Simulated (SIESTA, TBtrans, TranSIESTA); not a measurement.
# Green-function transport: 9 atomic layers of ZnSe(001), Se-terminated, between Fe(100) leads, part 3 of 3

How much does the conductance of 9 atomic layers of ZnSe(001), Se-terminated, between Fe(100) leads change when one lead's moments are turned? The current runs along the third cell vector; the first and last atoms are layers of the leads.

SIESTA 5.4.2, TranSIESTA 5.4.2 and TBtrans 5.4.2; LDA, numerical atomic orbitals (SZP), PseudoDojo norm-conserving files converted to PSML; Green functions with half-infinite leads (the session's first sound run).

So far, conductance (G₀): step 4 (T(E) at 0 V, case parallel) 0.00324.

**5. The second electrode, moments turned, case antiparallel**

This step: LDA, numerical atomic orbitals (SZP), PseudoDojo norm-conserving files converted to PSML; periodic bulk run (SIESTA 5.4.2).

System of this step: principal layer of the right lead, moments turned. The cell holds 12 atoms: 12 Fe. Its edges and angles: a = 4.002 Å, b = 4.002 Å, c = 8.490 Å, α = 90.0°, β = 90.0°, γ = 90.0°. The structure's axis is c.

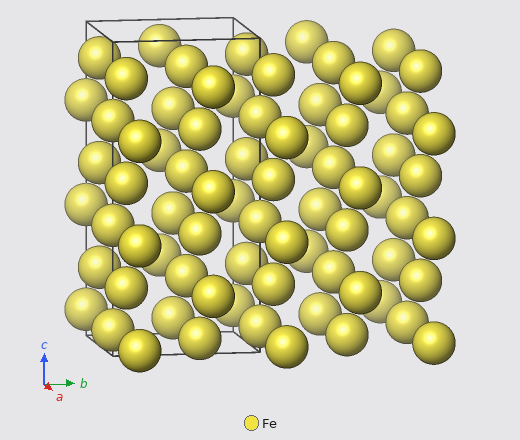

The cell of this step (iron yellow). 2×2×1 cells are drawn. Some periodic images of atoms are drawn too.

With opposed moments the two leads differ, so the upper one needs an electrode run of its own, started with the moments turned.

Contents of ELECR.fdf:

```
SystemLabel ELECR
NumberOfAtoms 12
NumberOfSpecies 3
%block ChemicalSpeciesLabel
  1 26 Fe
  2 34 Se
  3 30 Zn
%endblock ChemicalSpeciesLabel
LatticeConstant 1.0 Ang
%block LatticeVectors
  4.002224 0.000000 0.000000
  0.000000 4.002224 0.000000
  0.000000 0.000000 8.490000
%endblock LatticeVectors
AtomicCoordinatesFormat Ang
%block AtomicCoordinatesAndAtomicSpecies
  0.000000 0.000000 0.707500 1
  2.001112 2.001112 0.707500 1
  2.001112 0.000000 2.122500 1
  0.000000 2.001112 2.122500 1
  0.000000 0.000000 3.537500 1
  2.001112 2.001112 3.537500 1
  2.001112 0.000000 4.952500 1
  0.000000 2.001112 4.952500 1
  0.000000 0.000000 6.367500 1
  2.001112 2.001112 6.367500 1
  2.001112 0.000000 7.782500 1
  0.000000 2.001112 7.782500 1
%endblock AtomicCoordinatesAndAtomicSpecies
%block DM.InitSpin
  1 -2.50
  2 -2.50
  3 -2.50
  4 -2.50
  5 -2.50
  6 -2.50
  7 -2.50
  8 -2.50
  9 -2.50
  10 -2.50
  11 -2.50
  12 -2.50
%endblock DM.InitSpin
XC.Functional LDA
XC.Authors PW92
PAO.BasisSize SZP
PAO.EnergyShift 0.01 Ry
PAO.SplitNorm 0.15
Mesh.Cutoff 300 Ry
ElectronicTemperature 300 K
Spin polarized
MaxSCFIterations 200
SCF.MustConverge true
SCF.DM.Tolerance 0.0001
SCF.H.Tolerance 0.001 eV
SCF.Mixer.Method Pulay
SCF.Mixer.Weight 0.05
SCF.Mixer.History 10
WriteMullikenPop 1
%block kgrid.MonkhorstPack
  6 0 0 0.0
  0 6 0 0.0
  0 0 12 0.0
%endblock kgrid.MonkhorstPack
Diag.ParallelOverK true
TS.HS.Save true
TS.DE.Save true
```

Run with:

```
OMP_NUM_THREADS=1 mpirun -n 4 siesta ELECR.fdf > antiparallel.lead2.out
```

The program printed:

```text
[set-up: chosen lines alone; mixer, timer, moment and ruler lines and repeats of a warning are left out throughout]
                           *  WELCOME TO SIESTA  *
reinit: Reading from file ELECR.fdf
reinit: System Label: ELECR
Semicore shell(s) with  8 electrons included in the valence for Fe
Semicore shell(s) with 10 electrons included in the valence for Se
Semicore shell(s) with  8 electrons included in the valence for Zn
# WARNING: This information might be incomplete!
siesta: System type = bulk
initatomlists: Number of atoms, orbitals, and projectors:     12   156   216
redata: Spin configuration                          = collinear
redata: Mesh Cutoff                                 =   300.0000 Ry
redata: Max. number of SCF Iter                     =      200
Total number of electrons:   192.000000
siesta: k-grid: Number of k-points = 240
Attempting to read DM from file... Failed...
InitMesh: MESH = 48 x 48 x 90 = 207360
InitMesh: Mesh cutoff (required, used) =   300.000   310.579 Ry
[...]
iscf     Eharris(eV)        E_KS(eV)     FreeEng(eV)     dDmax    Ef(eV) dHmax(eV)
   scf:    1   -40806.938077   -40867.228611   -40867.249603  0.892436 -2.426901  6.960410
   scf:    2   -40871.279369   -40869.283731   -40869.305394  0.015385 -2.649530  6.248592
   scf:    3   -40880.724214   -40877.762590   -40877.790825  0.115674 -4.573122  0.364078
   scf:    4   -40877.848478   -40877.817742   -40877.845313  0.006258 -4.458700  0.126141
   scf:    5   -40877.887997   -40877.854292   -40877.878682  0.013098 -4.366631  0.210946
   scf:    6   -40877.861074   -40877.857735   -40877.881958  0.000575 -4.373612  0.174552
   scf:    7   -40877.871518   -40877.867502   -40877.891647  0.003557 -4.425974  0.019985
   scf:    8   -40877.867088   -40877.867305   -40877.891555  0.000572 -4.422663  0.008174
   scf:    9   -40877.868154   -40877.867714   -40877.891779  0.000712 -4.419264  0.006958
   scf:   10   -40877.868104   -40877.867900   -40877.891835  0.000553 -4.416265  0.007622
   scf:   11   -40877.868057   -40877.867971   -40877.891778  0.000574 -4.412603  0.014798
   scf:   12   -40877.867874   -40877.867926   -40877.891849  0.000570 -4.417502  0.001415
   scf:   13   -40877.867915   -40877.867921   -40877.891849  0.000029 -4.417934  0.000384
SCF Convergence by DM+H criterion
max |DM_out - DM_in|         :     0.0000286142
max |H_out - H_in|      (eV) :     0.0003836321
SCF cycle converged after 13 iterations
[...]
siesta: E_KS(eV) =           -40877.8679
[...]
Max    0.000000    constrained
[...]
siesta: Final energy (eV):
siesta:  Band Struct. =   -6903.850997
siesta:       Kinetic =   18905.332586
siesta:       Hartree =   10071.047358
siesta:         Edftu =       0.000000
siesta:       Eso     =       0.000000
siesta:    Ext. field =       0.000000
siesta:         Exch. =   -5308.667471
siesta:         Corr. =    -443.496560
siesta:     Bulk bias =       0.000000
siesta:   Exch.-corr. =   -5752.164031
siesta:  Ion-electron =  -40140.818307
siesta:       Ion-ion =  -23961.265527
siesta:       Ekinion =       0.000000
siesta: D3 dispersion =       0.000000
siesta:         Total =  -40877.867921
siesta:         Fermi =      -4.417934
[...]
WARNING: BASIS_ENTHALPY and BASIS_HARRIS_ENTHALPY files are deprecated. They will be removed in future releases.
[...]
Mulliken Atomic Populations:
Atom #   charge [q] valence [e]      Sz [e]  Species
     1     0.000000   16.000000   -2.106600  Fe
     2     0.000000   16.000000   -2.106600  Fe
     3     0.000000   16.000000   -2.106600  Fe
     4     0.000000   16.000000   -2.106600  Fe
     5     0.000000   16.000000   -2.106600  Fe
     6     0.000000   16.000000   -2.106600  Fe
     7    -0.000000   16.000000   -2.106600  Fe
     8    -0.000000   16.000000   -2.106600  Fe
     9    -0.000000   16.000000   -2.106600  Fe
    10    -0.000000   16.000000   -2.106600  Fe
    11    -0.000000   16.000000   -2.106600  Fe
    12    -0.000000   16.000000   -2.106600  Fe
-------------------------------------------
 Total     0.000000              -25.279204
[...]
Job completed
Job completed
```

Elapsed: 51 s, on 4 MPI ranks of Arm Neoverse V1, shared host; peak memory 0.86 GiB.

Numbers from this step:

```
orbitals : 156
```

**6. Self-consistent junction, 0 V, case antiparallel**

This step: LDA, numerical atomic orbitals (SZP), PseudoDojo norm-conserving files converted to PSML; open system by non-equilibrium Green functions (TranSIESTA 5.4.2).

System of this step: 9 atomic layers of ZnSe(001), Se-terminated, between Fe(100) leads, antiparallel. The cell holds 43 atoms: 34 Fe, 5 Se and 4 Zn. Cell: a = 4.002 Å, b = 4.002 Å, c = 37.584 Å, α = 90.0°, β = 90.0°, γ = 90.0°. Regions: left electrode layer, 12 atoms (12 Fe); scattering region, 19 atoms (10 Fe, 5 Se and 4 Zn); right electrode layer, 12 atoms (12 Fe). The structure's axis is c.

Changed here: antiparallel.

Contents of DEV.fdf:

```
SystemLabel DEV
NumberOfAtoms 43
NumberOfSpecies 3
%block ChemicalSpeciesLabel
  1 26 Fe
  2 34 Se
  3 30 Zn
%endblock ChemicalSpeciesLabel
LatticeConstant 1.0 Ang
%block LatticeVectors
  4.002224 0.000000 0.000000
  0.000000 4.002224 0.000000
  0.000000 0.000000 37.583970
%endblock LatticeVectors
AtomicCoordinatesFormat Ang
%block AtomicCoordinatesAndAtomicSpecies
  0.000000 0.000000 0.707500 1
  2.001112 2.001112 0.707500 1
  2.001112 0.000000 2.122500 1
  0.000000 2.001112 2.122500 1
  0.000000 0.000000 3.537500 1
  2.001112 2.001112 3.537500 1
  2.001112 0.000000 4.952500 1
  0.000000 2.001112 4.952500 1
  0.000000 0.000000 6.367500 1
  2.001112 2.001112 6.367500 1
  2.001112 0.000000 7.782500 1
  0.000000 2.001112 7.782500 1
  0.000000 0.000000 9.197500 1
  2.001112 2.001112 9.197500 1
  2.001112 0.000000 10.612500 1
  0.000000 2.001112 10.612500 1
  0.000000 0.000000 12.272485 2
  2.001112 0.000000 13.725485 3
  2.001112 2.001112 15.178485 2
  0.000000 2.001112 16.631485 3
  0.000000 0.000000 18.084485 2
  2.001112 0.000000 19.537485 3
  2.001112 2.001112 20.990485 2
  0.000000 2.001112 22.443485 3
  0.000000 0.000000 23.896485 2
  2.001112 0.000000 25.556470 1
  0.000000 2.001112 25.556470 1
  0.000000 0.000000 26.971470 1
  2.001112 2.001112 26.971470 1
  2.001112 0.000000 28.386470 1
  0.000000 2.001112 28.386470 1
  0.000000 0.000000 29.801470 1
  2.001112 2.001112 29.801470 1
  2.001112 0.000000 31.216470 1
  0.000000 2.001112 31.216470 1
  0.000000 0.000000 32.631470 1
  2.001112 2.001112 32.631470 1
  2.001112 0.000000 34.046470 1
  0.000000 2.001112 34.046470 1
  0.000000 0.000000 35.461470 1
  2.001112 2.001112 35.461470 1
  2.001112 0.000000 36.876470 1
  0.000000 2.001112 36.876470 1
%endblock AtomicCoordinatesAndAtomicSpecies
%block DM.InitSpin
  1 2.50
  2 2.50
  3 2.50
  4 2.50
  5 2.50
  6 2.50
  7 2.50
  8 2.50
  9 2.50
  10 2.50
  11 2.50
  12 2.50
  13 2.50
  14 2.50
  15 2.50
  16 2.50
  26 -2.50
  27 -2.50
  28 -2.50
  29 -2.50
  30 -2.50
  31 -2.50
  32 -2.50
  33 -2.50
  34 -2.50
  35 -2.50
  36 -2.50
  37 -2.50
  38 -2.50
  39 -2.50
  40 -2.50
  41 -2.50
  42 -2.50
  43 -2.50
%endblock DM.InitSpin
XC.Functional LDA
XC.Authors PW92
PAO.BasisSize SZP
PAO.EnergyShift 0.01 Ry
PAO.SplitNorm 0.15
Mesh.Cutoff 300 Ry
ElectronicTemperature 300 K
Spin polarized
MaxSCFIterations 200
SCF.MustConverge true
SCF.DM.Tolerance 0.002
SCF.H.Tolerance 0.03 eV
TS.SCF.DM.Tolerance 0.0001
TS.SCF.H.Tolerance 2.205e-04 Ry
SCF.Mixer.Method Pulay
SCF.Mixer.Weight 0.05
SCF.Mixer.History 10
WriteMullikenPop 1
%block kgrid.MonkhorstPack
  6 0 0 0.0
  0 6 0 0.0
  0 0 2 0.0
%endblock kgrid.MonkhorstPack
%block TS.Elecs
  Left
  Right
%endblock TS.Elecs
%block TS.Elec.Left
  HS ELEC.TSHS
  DM-init bulk
  chemical-potential Left
  semi-inf-direction -A3
  electrode-position 1
  bulk true
  Eta 0.0001 eV
  Out-of-core true
  tbt.Out-of-core false
%endblock TS.Elec.Left
%block TS.Elec.Right
  HS ELECR.TSHS
  DM-init bulk
  chemical-potential Right
  semi-inf-direction +A3
  electrode-position end -1
  bulk true
  Eta 0.0001 eV
  Out-of-core true
  tbt.Out-of-core false
%endblock TS.Elec.Right
%block TS.ChemPots
  Left
  Right
%endblock TS.ChemPots
%block TS.ChemPot.Left
  mu V/2
  contour.eq
    begin
      C-Left
      T-Left
    end
%endblock TS.ChemPot.Left
%block TS.Contour.C-Left
  part circle
  from -150.0 eV + V/2 to -10 kT + V/2
  points 40
  method g-legendre
%endblock TS.Contour.C-Left
%block TS.Contour.T-Left
  part tail
  from prev to inf
  points 10
  method g-fermi
%endblock TS.Contour.T-Left
%block TS.ChemPot.Right
  mu -V/2
  contour.eq
    begin
      C-Right
      T-Right
    end
%endblock TS.ChemPot.Right
%block TS.Contour.C-Right
  part circle
  from -150.0 eV - V/2 to -10 kT - V/2
  points 40
  method g-legendre
%endblock TS.Contour.C-Right
%block TS.Contour.T-Right
  part tail
  from prev to inf
  points 10
  method g-fermi
%endblock TS.Contour.T-Right
TS.Elecs.Neglect.Principal true
TS.Contours.Eq.Pole 2.5 eV
%block TS.Contours.nEq
  neq
%endblock TS.Contours.nEq
%block TS.Contour.nEq.neq
  part line
  from -|V|/2 - 5 kT to |V|/2 + 5 kT
  delta 0.02 eV
  method mid-rule
%endblock TS.Contour.nEq.neq
Diag.ParallelOverK true
SaveElectrostaticPotential true
DM.UseSaveDM true
SolutionMethod transiesta
TS.Voltage 0 eV
TS.SCF.dQ.Converge false
TS.Contours.nEq.Eta 0.005 eV
```

Run with:

```
OMP_NUM_THREADS=1 mpirun -n 4 siesta DEV.fdf > antiparallel.scf0.out
```

The program printed:

```text
[...]
initatomlists: Number of atoms, orbitals, and projectors:     43   564   774
siesta: k-grid: Number of k-points = 46
ts: Voltage                                         =    0.0000 Volts
Attempting to read DM, EDM from TSDE file... Failed...
Attempting to read DM from file... Failed...
InitMesh: MESH = 48 x 48 x 400 = 921600
[...]
iscf     Eharris(eV)        E_KS(eV)     FreeEng(eV)     dDmax    Ef(eV) dHmax(eV)
[...]
ts-scf:   21  -187950.837376  -187950.826467  -187950.826467  0.000244 -4.302015  0.013382
ts-q:   319.077   191.067     0.961   191.067     0.935  0.396E-01 -0.408E+01
ts-scf:   22  -187950.826449  -187950.826550  -187950.826550  0.000174 -4.302015  0.006722
ts-q:   319.077   191.067     0.961   191.067     0.935  0.397E-01 -0.408E+01
ts-scf:   23  -187950.827677  -187950.827079  -187950.827079  0.000055 -4.302015  0.005754
ts-q:   319.077   191.067     0.961   191.067     0.935  0.395E-01 -0.408E+01
ts-scf:   24  -187950.812288  -187950.819734  -187950.819734  0.000074 -4.302015  0.004883
[...]
Total charge                  [Q]  :    349.97189    354.06768    704.03957
Excess charge                [dQ]  :  3.95669E-02
siesta:         Total = -155031.582883
siesta:         Fermi =      -4.302015
Job completed
```

Elapsed: 28 min, on 4 MPI ranks; peak memory 1.4 GiB.

Numbers from this step:

```
orbitals                         : 564
excess charge of the open region : 0.0396 e
```

The open region is not held to a fixed charge; it ends 0.040 electron over neutrality, which can shift levels.

**7. T(E) at 0 V, case antiparallel**

This step: LDA, numerical atomic orbitals (SZP), PseudoDojo norm-conserving files converted to PSML; open system by non-equilibrium Green functions (TBtrans 5.4.2).

Contents of TBT.fdf:

```
TS.Voltage 0 eV
%block TBT.k
  12 0 0 0.0
  0 12 0 0.0
  0 0 1 0.0
%endblock TBT.k
%block TBT.Contour.line
  from -1.02 eV to 1.02 eV
  delta 0.04 eV
  method mid-rule
%endblock TBT.Contour.line
TBT.T.Bulk true
TBT.DOS.Gf true
TBT.T.Eig 0
TBT.Elecs.Eta 0.0001 eV
%include DEV.fdf
```

Run with:

```
OMP_NUM_THREADS=1 mpirun -n 4 tbtrans TBT.fdf > antiparallel.tbt0.out
```

The program printed:

```text
[set-up: chosen lines alone; mixer, timer, moment and ruler lines and repeats of a warning are left out throughout]
                           *  WELCOME TO TBtrans  *
reinit: Reading from file TBT.fdf
reinit: System Label: DEV
tbt: Number of transport k-points = 74
tbt: Electronic temperature (reference)             =  300.0000 K
tbt: No applied bias
tbt:           >> Electrodes <<
tbt: >> Left
tbt:   Chemical shift                               =    0.000000 eV
tbt:   Electronic temperature                       =  300.000000 K
[...]
Right principal cell is perfect!
Region (19): [A]-device
  [ 13 -- 31 ]
  [ 1 -- 12 ]
  [ 13 -- 18 ]
  [ 32 -- 43 ]
  [ 25 -- 31 ]
Region (4): [TRI] device region
tbt: [memory] sum of electrode and sparse: 12.819 MB
tbt: Estimated file size of DEV.TBT_UP.nc: 8.172 MB
[...]
Currents (ensure entire Fermi function window):
Left -> Right, V [V] / I [A]:  0.00000     V /  0.00000     A
Left -> Right, V [V] / P [W]:  0.00000     V /  0.00000     W
[...]
tbt: Estimated file size of DEV.TBT_DN.nc: 8.172 MB
[...]
Currents (ensure entire Fermi function window):
Left -> Right, V [V] / I [A]:  0.00000     V /  0.00000     A
Left -> Right, V [V] / P [W]:  0.00000     V /  0.00000     W
```

Wall time 12 min (4 MPI ranks); peak memory 0.27 GiB.

This step gave:

| Item | Value |
| --- | --- |
| transmission of spin up | 0.002889 |
| transmission of spin down | 0.002563 |
| conductance | 0.002057 G₀ |
| conductance per area | 9.95e11 S/m² |

Each spin. The transmission by energy, zero at the Fermi level:

```tsv
energy (eV)	up	down
-1.000	0.00166	0.00167
-0.920	0.00169	0.00166
-0.800	0.00342	0.00353
-0.720	0.0114	0.0112
-0.600	0.00244	0.00236
-0.520	0.00183	0.00206
-0.400	0.00188	0.00184
-0.320	0.00398	0.00373
-0.280	0.00467	0.00485
-0.200	0.00110	0.00145
-0.120	6.3e-4	6.4e-4
0.000	0.00289	0.00256
0.120	0.00152	0.00152
0.200	0.00494	0.00478
0.240	0.00625	0.00675
0.320	0.00439	0.00458
0.400	0.00102	0.00113
0.480	0.00214	0.00208
0.600	0.00434	0.00420
0.720	0.00654	0.00629
0.800	0.00851	0.00835
0.880	0.0102	0.0103
0.960	0.0117	0.0119
1.000	0.0102	0.0104
```

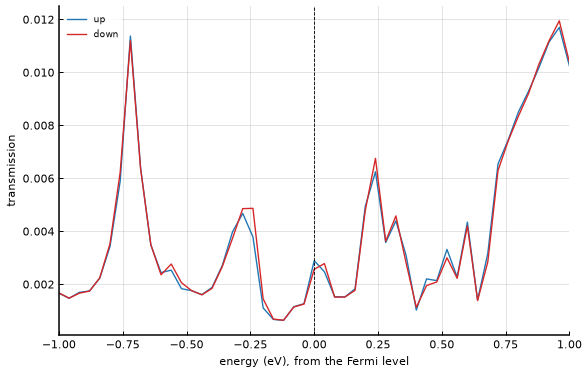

Transmission against energy.

The conductance is 0.00206 G0, 0.64 times that of the case parallel. That is a thermal mean; T at the Fermi level itself gives 0.00273 G0, and T(E) is not smooth near it. Per area that is a resistance of 1.00 Ω µm².

**8. Magnetoresistance**

This step: magnetoresistance from the two alignments (SIESTA post-processed).

The two alignments give the magnetoresistance, (G parallel − G antiparallel) / G antiparallel.

This step gave:

```yaml
conductance_parallel: 0.003238 G₀
conductance_antiparallel: 0.002057 G₀
magnetoresistance: 57.38 %
```

**9. What came out**

```json
{
 "conductance, parallel": "0.00324 G₀",
 "conductance, antiparallel": "0.00206 G₀",
 "magnetoresistance": "57.4 %"
}
```

Turning one lead's moments takes the conductance from 0.00324 to 0.00206 G0, a magnetoresistance of (0.003238 − 0.002057) / 0.002057 = 57.4 %. In the case parallel the junction passes 0.11 % of what the lead's channels allow, which is tunnelling. Its spin polarisation (up − down)/(up + down) at the Fermi level is 13 %, and it runs from 1.2 to 75 % within 0.08 eV. The geometry stands as built, unrelaxed. In the case antiparallel T(E), summed over spins, doesn't run one way near the Fermi level; it lies from 0.0023 to 0.0055 within 0.08 eV. The transverse mesh and the energy step were not refined, so the conductance is not shown to be converged. TranSIESTA warns that the electrodes have fewer than the 20 k-points along the current that it recommends. The barrier is strained to the lead's lattice, with one termination and registry; semilocal functionals give it too small a gap. Moments are collinear throughout. Of the session's 8 records, 1 is not shown: repeated electrode runs and relaxations, cycles of the same form as earlier ones, some side tests of settings, or summaries that rest on unsound runs.

[Logs are printed without paths, hosts, clocks, repeated set-up lines and the standing remarks that a program may print on its own settings, such as how far it seeks lower states.]

[Hosts, paths, dates, database ids (printed as entryN), source tags and the programs' standing remarks are cut or masked in the printed files.]

[The hand estimate by Mott's formula is printed only where it lies within 25 % of the full integral.]
